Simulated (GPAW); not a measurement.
# Ru chain with one N atom in line: current against bias, fitted and tested on a withheld row

System: Ru chain with one N atom in line, 16 Ru and 1 N in the cell. Cell as run: a = 9.000, b = 9.000, c = 37.169 Å, angles 90.0, 90.0, 90.0°, 17 atoms. From the study “A Ru chain with one N atom in line: relaxation, then transmission at several levels”.

Method: GPAW LCAO, PAW setups; relaxation of the junction within the symmetry of its start, lead ends held; GPAW LCAO, PAW setups; Landauer transmission from Green's functions with principal layers (ASE), zero bias (GPAW 26.7.0). Settings shared by all rows: DZP basis, PBE, grid spacing 0.18 Å, smearing width 0.1 eV, energies (-2, 2, 0.025) eV, broadening 0.0001 eV, 1×1×2 SCF mesh, 10 k-points along the leads, period 11.25 Å, temperature 300 K. The leads kept an estimated spacing and the cell its length, so the junction may be under some tension or compression. The geometry comes from the orbital basis, which tends to overbind, and kept the symmetry of the start, so a structure of lower symmetry may lie lower. The run had no spin polarisation, so a magnetic state, which chains and small molecules with open shells often have, wasn't tested. The currents use the zero-bias T(E) throughout, which holds only while the bias is small against the distance to the nearest feature.

Current through one cell, from the zero-bias transmission. not self-consistent under bias; the bias window is split evenly.

Computed values, one withheld:

```
bias (V)  current (μA)
     0.1          21.4
     0.2          42.9
     0.5             ?
       1         212.7
     1.5         318.6
       2         425.2
```

Choose a law, fit it, and give the withheld current (bias = 0.5 V).

**Law.** With a transmission fixed at zero bias and a window split evenly, the current is odd in the bias: the first term is the conductance and the next ones follow the change of the transmission across the window. In symbols, I = c1 V + c3 V³ + c5 V⁵, with current in μA.

**Fit.** Least squares on 5 rows gives c1 = 213.526, c3 = -0.88305 and c5 = 0.1632.

```
bias (V)  computed     fit  computed − fit
     0.1      21.4   21.35            0.05
     0.2      42.9   42.70            0.20
       1     212.7  212.81           -0.11
     1.5     318.6  318.55            0.05
       2     425.2  425.21           -0.01
```

In this fit the linear term is a conductance of 2.76 G₀ (G₀ = 77.48 μS).

**Prediction.** At bias = 0.5 V the law predicts 106.66 μA. The computed value is 106.8 μA, 0.14 above the prediction (0.1 % of it). The row lies between fitted rows, so this is an interpolation. The miss is 1.3 times the rms residual of the fit, 0.11.

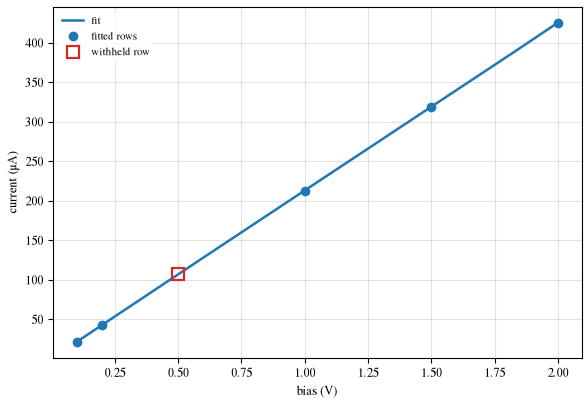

The rows, the fitted law and the withheld row.

The run (GPAW, transmission, PBE, LCAO, Ru16N, 17 atoms, k-mesh 1×1×2, basis dzp, transverse mesh 1×1) took 6.9 min on 1 thread of Arm Neoverse V1, shared host.

[Logs are printed without paths, hosts, clocks, repeated set-up lines and the standing remarks that a program may print on its own settings, such as how far it seeks lower states.]

[Hosts, paths, dates, database ids (printed as entryN), source tags and the programs' standing remarks are cut or masked in the printed files.]
